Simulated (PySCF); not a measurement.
## Single-point calculation of CHBrSi

- system: CHBrSi
- method: RKS PBE0-D4/def2-TZVPP, density fitting (PySCF 2.14.0)

The geometry is a minimum found at another level. The geometry comes from this level: PBE0-D4/def2-TZVP.

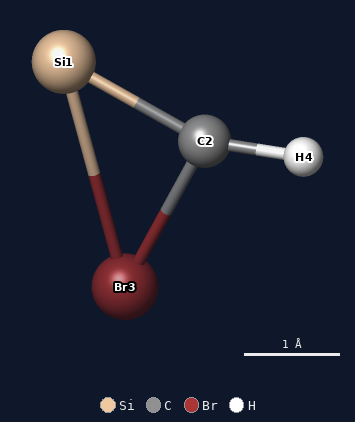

*The input geometry (ball-and-stick view, seen at a tilt; atoms are numbered from 1 in the order of the input).*

Bond lengths as drawn: Br–C 1.98 Å, Br–Si 2.60 Å, C–H 1.08 Å and C–Si 1.70 Å.

Input file:
```python
import json, numpy as np
from pyscf import gto, scf, dft, mp, cc
EV, BOHR = 27.211386245988, 0.529177210903
mol = gto.M(atom="""
Si 0.361999 1.523099 0.105521
C -0.345566 0.015751 -0.258711
Br 1.061630 -0.880515 0.811163
H -1.051892 -0.671988 -0.696132
""", basis="def2-tzvpp", charge=0, spin=0, max_memory=4335, verbose=0)
def mean_field(mol, dm=None):
    mf = dft.RKS(mol, xc="pbe0").density_fit()
    mf.conv_tol = 1e-9; mf.grids.level = 4
    mf.kernel(dm0=dm)
    if not mf.converged: mf = mf.newton().run(mf.mo_coeff, mf.mo_occ)
    assert mf.converged
    return mf
def d4(mol):
    from pyscf.dispersion.dftd4 import DFTD4Dispersion
    real = gto.M(atom=[(mol.atom_pure_symbol(i), mol.atom_coord(i)) for i in range(4)], unit='B', charge=mol.charge, spin=None, basis='def2-svp', verbose=0)
    r = DFTD4Dispersion(real, xc="pbe0", atm=True).get_dispersion(grad=True); return r["energy"], r["gradient"]
def energy_and_gradient(mol, dm=None):
    mf = mean_field(mol, dm); e, g = d4(mol)
    return mf, (mf.e_tot + e) * EV, (mf.nuc_grad_method().kernel()[:4] + g) * EV / BOHR
out = {}
mf = mean_field(mol); e = d4(mol)[0]
out.update(energy=(mf.e_tot + e) * EV, converged=True, dispersion=e * EV)
out['s2'] = mf.spin_square()[0]; out['nelec'] = mol.nelec
print(f"Total energy {out['energy']:.6f} eV, <S^2> {out['s2']:.4f}")
json.dump(out, open("out.json", "w"), default=float)
```

Run on 2 threads of AMD EPYC, 23 GiB of memory available, shared host.

Launch command:
```bash
OMP_NUM_THREADS=2 python run.py
```

Output:
```
Total energy -78962.673081 eV, <S^2> 0.0000
```

Summary:

```tsv
quantity	value
outcome	converged
total energy	−78962.6731 eV
dispersion energy	−0.0893 eV
wall time	6.9 s (CPU time 12 s)
peak memory	0.52 GiB
```
